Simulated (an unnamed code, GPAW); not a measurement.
# 1T-MnI2 bilayer, AA in an electric field, part 3 of 3

Wanted: the out-of-plane polarisability of 1T-MnI2 bilayer, AA.

GPAW 26.7.0 and the unnamed code; unnamed-code plane waves; layer without images along its normal, relaxation of atoms and in-plane cell, with D3(BJ) dispersion (the session's first sound run).

So far. Step 8 (Field on): The dipole is now 0.0861 e Å, against 3.9e-4 in the run without a field. Step 9 (In a field): The dipole is now 0.172 e Å, against 3.9e-4 in the run without a field.

## (10) Field on

Level of this step: GPAW, PAW setups; slab in vacuum (GPAW).

Input file run.py:

```python
import json
import numpy as np
from ase import Atoms
from gpaw import GPAW, PW
from gpaw.external import ConstantElectricField

slab = Atoms(
    ['I', 'Mn', 'I', 'I', 'Mn', 'I'],
    positions=[
        [2.03756, 1.17638, 8.00000],
        [0.00000, 0.00000, 9.66533],
        [0.00000, 2.35277, 11.32509],
        [2.03756, 1.17638, 14.72515],
        [-0.00000, -0.00000, 16.38492],
        [0.00000, 2.35277, 18.05025]],
    cell=[[4.07511, -0.0, -0.0], [-2.03756, 3.52915, -0.0], [-0.0, -0.0, 26.0502]],
    pbc=[True, True, False],
    magmoms=[0.0, 4.0, 0.0, 0.0, -4.0, 0.0])

slab.calc = GPAW(mode=PW(400), xc='PBE', kpts={'size': (9, 9, 1), 'gamma': True},
                 occupations={'name': 'fermi-dirac', 'width': 0.05}, nbands='140%',
                 convergence={'density': 1e-05}, maxiter=200,
                 poissonsolver={'dipolelayer': 'xy'},
                 external=ConstantElectricField(0.3, [0, 0, 1]),
                 symmetry={'tolerance': 1e-3}, txt='slab.txt')
result = {}
energy = slab.get_potential_energy()
fermi = slab.calc.get_fermi_level()
v = slab.calc.get_electrostatic_potential().mean((0, 1)) - fermi
n = slab.calc.get_pseudo_density().mean((0, 1))
L = slab.cell[2, 2]
z = np.arange(len(v)) * L / len(v)
low, high = slab.positions[:, 2].min(), slab.positions[:, 2].max()
below, above = np.interp([low - 5.8, high + 5.8], z, v)
slopes = [np.interp(x, z, np.gradient(v, z)) for x in (low - 5.8, high + 5.8)]
eps = np.array([[slab.calc.get_eigenvalues(k, s) for k in range(len(slab.calc.get_ibz_k_points()))]
                for s in range(slab.calc.get_number_of_spins())]) - fermi
top, bottom = eps[eps < 0].max(), eps[eps > 0].min()
dipole = slab.get_dipole_moment()[2]
print(f'energy {energy:.4f} eV, Fermi level {fermi:.4f} eV, dipole {dipole:.5f} e A')
print(f'potential 5.8 A off the faces, from the Fermi level: lower {below:.4f} eV, upper {above:.4f} eV')
print(f'slope of the potential there: lower {slopes[0]:.5f}, upper {slopes[1]:.5f} eV/A')
print(f'nearest levels on the mesh: {top:.4f} and {bottom:.4f} eV')
print('magnetic moment', round(slab.get_magnetic_moment(), 3))
result.update(energy=energy, fermi=fermi, dipole=dipole, below=below, above=above, slopes=slopes, edges=[top, bottom],
              z=z.tolist(), v=v.tolist(), n=n.tolist(), positions=slab.positions.tolist(),
              forces=slab.get_forces(apply_constraint=False).tolist(), moments=slab.get_magnetic_moments().tolist())
json.dump(result, open('result.json', 'w'))
```

The run is started by

```console
$ OMP_NUM_THREADS=1 OPENBLAS_NUM_THREADS=1 python run.py
```

Output:

```text
energy -27.8163 eV, Fermi level 0.0946 eV, dipole 0.25861 e A
potential 5.8 A off the faces, from the Fermi level: lower 6.4194 eV, upper 3.1640 eV
slope of the potential there: lower 0.00003, upper 0.00016 eV/A
nearest levels on the mesh: -0.2961 and 0.3281 eV
magnetic moment 0.0
```

The dipole is now 0.259 e Å, against 3.9e-4 in the run without a field.

## (11) The series

The members are put on one axis.

This step: induced dipole against applied field (GPAW 26.7.0).

Dipole along the normal against field:

```csv
field (V/Å),dipole along the normal (e·Å)
-0.200,-0.172
-0.100,-0.0861
-0.050,-0.0430
0.000,3.9e-4
0.050,0.0430
0.100,0.0861
0.200,0.172
0.300,0.259
```

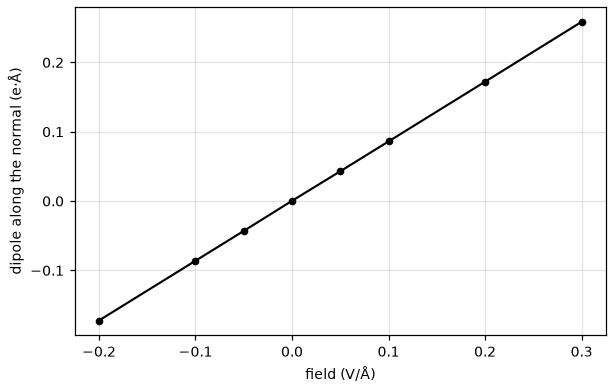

Dipole along the normal against field.

## (12) A changed run

One more run, with changed settings.

This step: GPAW, PAW setups; slab in vacuum (GPAW 26.7.0).

Changes to run.py since step 10:

```diff
@@ -4,3 +4,2 @@
 from gpaw import GPAW, PW
-from gpaw.external import ConstantElectricField
 
@@ -16,3 +15,3 @@
     cell=[[4.07511, -0.0, -0.0], [-2.03756, 3.52915, -0.0], [-0.0, -0.0, 26.0502]],
-    pbc=[True, True, False],
+    pbc=[True, True, True],
     magmoms=[0.0, 4.0, 0.0, 0.0, -4.0, 0.0])
@@ -21,5 +20,4 @@
                  occupations={'name': 'fermi-dirac', 'width': 0.05}, nbands='140%',
-                 convergence={'density': 1e-05}, maxiter=200,
+                 convergence={'density': 1e-05}, maxiter=50,
                  poissonsolver={'dipolelayer': 'xy'},
-                 external=ConstantElectricField(0.3, [0, 0, 1]),
                  symmetry={'tolerance': 1e-3}, txt='slab.txt')
```

Output:

```text
AssertionError
```

The input was rejected at the start.

The fault put into the input: a dipole layer in a cell that repeats along the normal (pbc_z = true).

## (13) Results

```json
{
  "work function, both faces (Fermi level placed in the gap by the smearing)": "4.79 eV",
  "ionisation energy from the upper face (highest filled level on the mesh)": "5.28 eV",
  "electron affinity from the upper face (lowest empty Kohn-Sham level on the mesh)": "4.26 eV",
  "dipole along the normal": "3.9e-4 e Å, near the numerical noise",
  "induced dipole per field": "0.862 e Å per V/Å",
  "out-of-plane polarisability per area, α/(ε0 A)": "10.8 Å"
}
```

In words: The field induces 0.862 e Å per V/Å, a polarisable thickness α/(ε0 A) of 10.8 Å beside 10.1 Å between the outermost nuclei. A perfect conductor would give the distance between its two image planes; a dielectric of thickness t gives t(1 - 1/ε). The levels nearest the Fermi level on the mesh lie 1.01 eV apart, so the slab is gapped there: the smearing puts the Fermi level inside the gap, and from either face the ionisation energy is the work function plus 0.49 eV. Both are Kohn-Sham levels on the mesh, and semilocal gaps are too small, so the affinity tends to come out too large and the ionisation energy too small. The induced dipole is linear in the field over this range. The starting lattice was a guess from atomic radii; the relaxation moved it by 7 %. The layers' spacing was relaxed with a D3(BJ) dispersion term, which the later single points do not need. With elements this heavy, spin-orbit coupling can move band edges by tenths of an eV. The small printed dipole stands for a step of -5.0 meV from the lower to the upper face, and the probes find -0.014 meV; values this small are near the numerical noise of both. One magnetic start was tried; another order may lie lower. The layer's cell and atoms come from the relaxation; spin-orbit coupling and temperature are left out.

[Logs are printed without paths, hosts, clocks, repeated set-up lines and the standing remarks that a program may print on its own settings, such as how far it seeks lower states.]

[Hosts, paths, dates, database ids (printed as entryN), source tags and the programs' standing remarks are cut or masked in the printed files.]
